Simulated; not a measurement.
# Where the states of glassy 62SiO₂-19Al₂O₃-19CaO (mol %) lie

Glassy 62SiO₂-19Al₂O₃-19CaO (mol %). The cell has 118 atoms. It was melted and quenched with a classical force field, then relaxed with the functional used here. Calculated with the PBEsol functional (a plane-wave cutoff of 420 eV and the Γ point alone). The curves show what each element contributes.

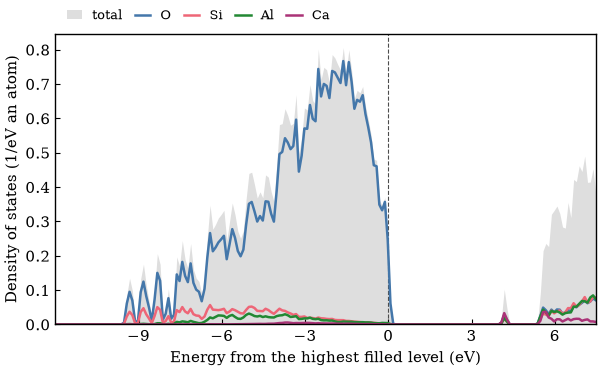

The gap between the highest filled and the lowest empty level is 4.2 eV. Only the Γ point was run; other k-points may narrow this a little. The uppermost 1.5 eV of filled states are almost all O p. The coloured curves come from projections on atomic orbitals, which miss part of the empty states. The lone peak at 4.2 eV is a single level: the Γ point catches only the bottom of that band, and more k-points would fill the empty stretch above it. PBEsol as a rule gives too small a gap. Another cell of the same composition would give somewhat different levels, above all at the edges of the gap, where single levels can stand apart from the rest.

The run (SCF and DOS, PBEsol, Ca7Al14Si23O74, 118 atoms, k-mesh 1×1×1, cutoff 420 eV) took 63 s on 4 threads of Arm Neoverse N1, shared host.
